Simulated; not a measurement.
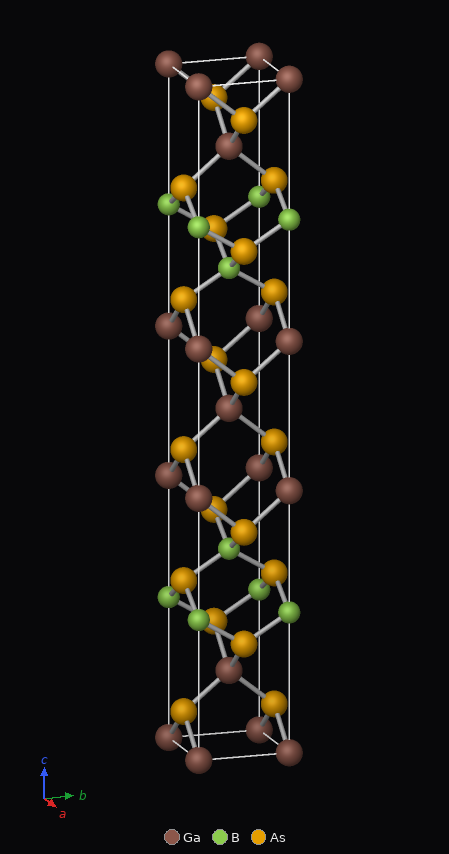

An orthographic ball-and-stick view of the structure, slightly off an axis. The lines enclose the conventional unit cell; boundary atoms appear with their images. Cell: a = 3.76 Å, b = 3.76 Å, c = 27.45 Å, α = 90.00°, β = 90.00°, γ = 90.00°.

Its origin is a structure type filled with these elements by a generator (whether the compound takes this form wasn't checked). Earlier steps of the study, as a rule a relaxation of our own, may have changed the cell and positions, so they can lie some per cent off the listed ones. An electronic-structure calculation with the program was run on it.

Give a description of the structure.

The stoichiometry is Ga₃B₂As₅. The structure has I-4m2 (No. 119) symmetry and a body-centred tetragonal lattice. With Z = 2, the cell contains 6 Ga, 4 B, 10 As. The neighbours of Ga are four As in a distorted tetrahedral arrangement at about 2.4 Å. B is linked to four As in a distorted tetrahedral arrangement at about 2.2 Å. As takes three kinds of site: 4f with two Ga and two B in a distorted tetrahedral arrangement (about 2.4 Å to Ga, 2.2 Å to B); 4f with four Ga in a distorted tetrahedral arrangement at about 2.4 Å; 2d with four B in a distorted tetrahedral arrangement at about 2.2 Å. The bonds build a three-dimensional framework.

Calculation details: DFT PBE, scalar-relativistic, plane waves, PAW; a kinetic-energy cutoff of 420 eV, k-points about 0.17 Å⁻¹ apart, Gaussian smearing of 0.01 eV, no spin polarisation.

Predict the gap.

A semiconductor at this level, with a gap of 0.24 eV, direct.

How charged are the atoms, by the Bader scheme?

Ga +0.68 e; B +0.12 e; As -0.69 to -0.07 e.

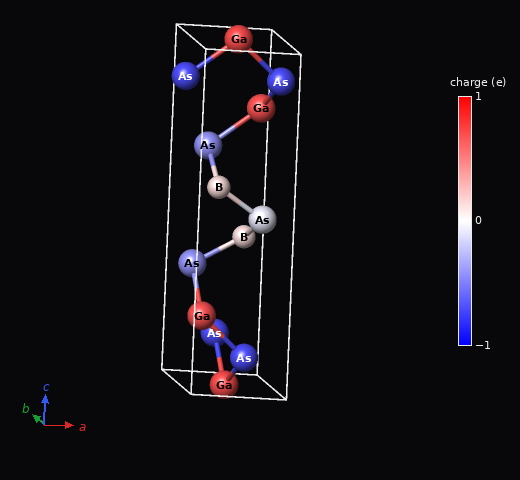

The atoms coloured by those charges. The run's cell of 10 atoms is drawn in a reduced setting, so axes and origin can differ from the first picture.

Can this geometry be taken as optimised?

Yes. All forces vanish to within 0.01 eV/Å. The pressure is 0.0 GPa, close to zero.

Cost: the PBE single point behind this (10 atoms in its input) took 9.8 min on 4 threads of Intel Xeon at 2.5 GHz (Skylake/Cascade Lake), with a peak memory of 4.3 GiB. The command was `dft run input.yaml --threads 4 --pin off --max-ram 8192MiB --backend cpu --events-out ev --progress --plain --runs-dir out`. The host was shared with other jobs. The program was a development build.
